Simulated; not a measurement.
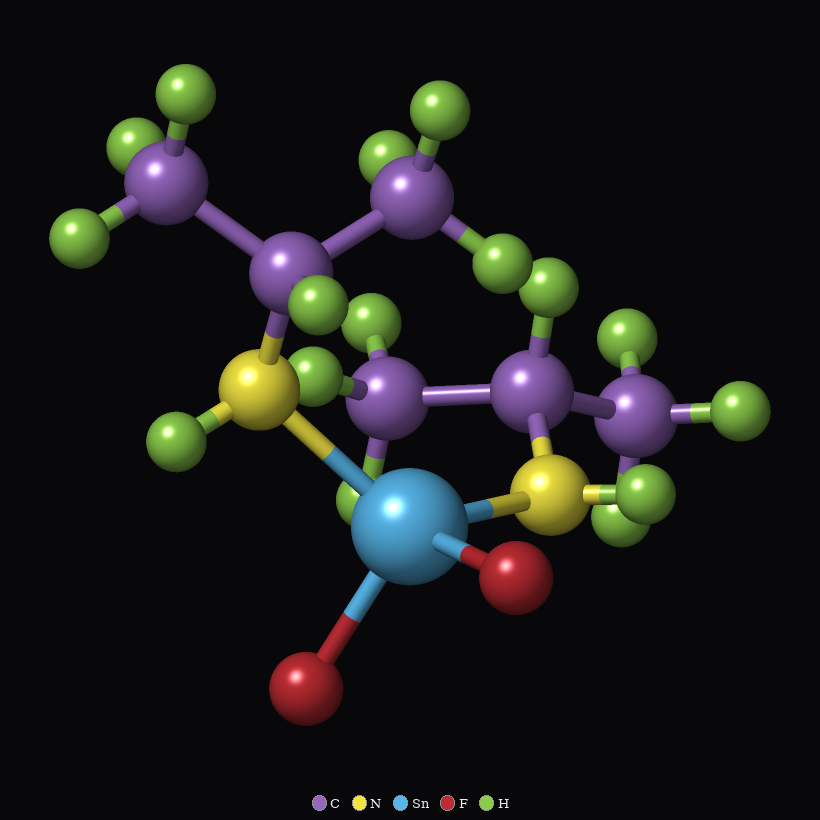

(Drawn from a calculation with the program.)

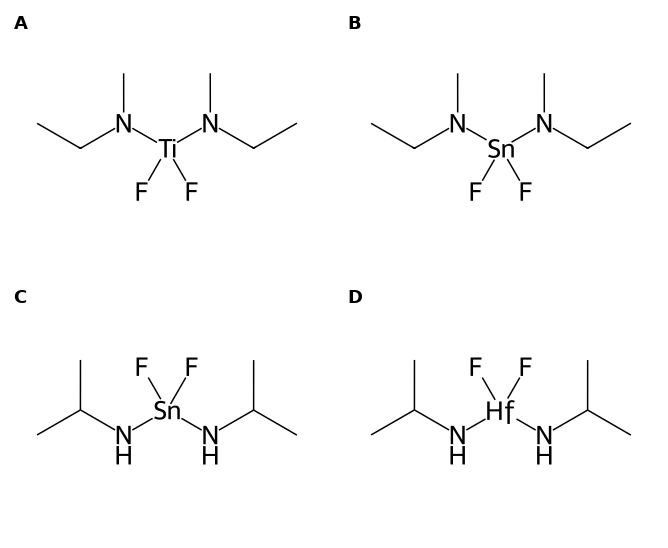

The first picture shows one of the molecules drawn in the second. Which?

Answer. C, `CC(C)[NH][Sn]([F])([F])[NH]C(C)C`.

Timing: 4 timed runs behind this (inputs of 27 atoms) needed 17 to 69 s of wall time each, on one NVIDIA H100 GPU, with 11 threads of AMD EPYC 7R13. The hosts were shared, and the program was a development build.
